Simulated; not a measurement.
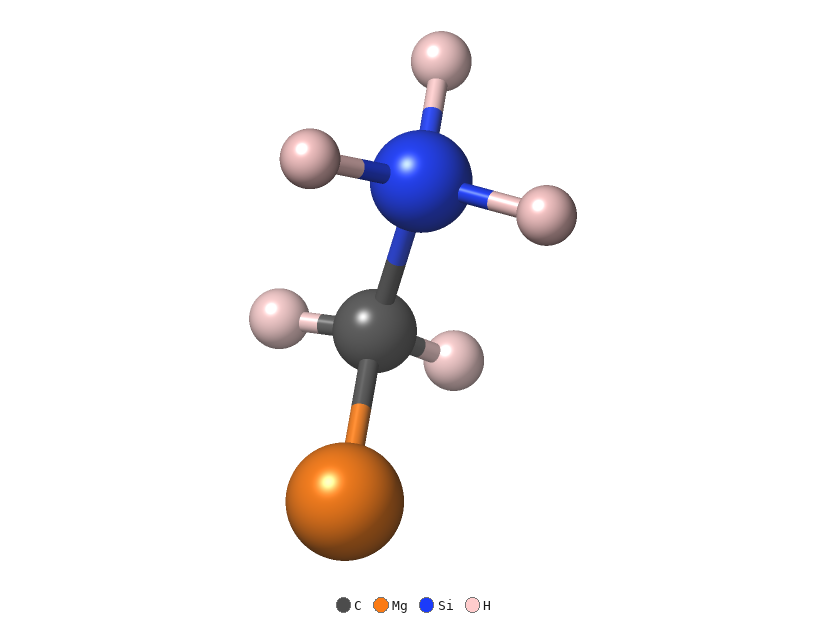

State: charge +1, singlet. Computed geometry: PBE0-D4/def2-TZVP optimisation. No frequency run is at hand to confirm it as a minimum. Level of theory: RKS PBE0-D4/def2-TZVPP.

What does the calculation give?

The species is CH5MgSi(+).
- HOMO energy (Kohn–Sham orbital): −12.36 eV
- LUMO energy (Kohn–Sham orbital): −8.37 eV
- HOMO–LUMO gap: 3.99 eV
- dispersion correction: −12.3 kJ/mol

Cost: the PBE0-D4/def2-TZVPP run behind this (8 atoms in its input) took 3.5 s (wall time) on 2 threads of Intel Xeon at 2.7 GHz. The host was shared, so the time is rough. The program was a development build.
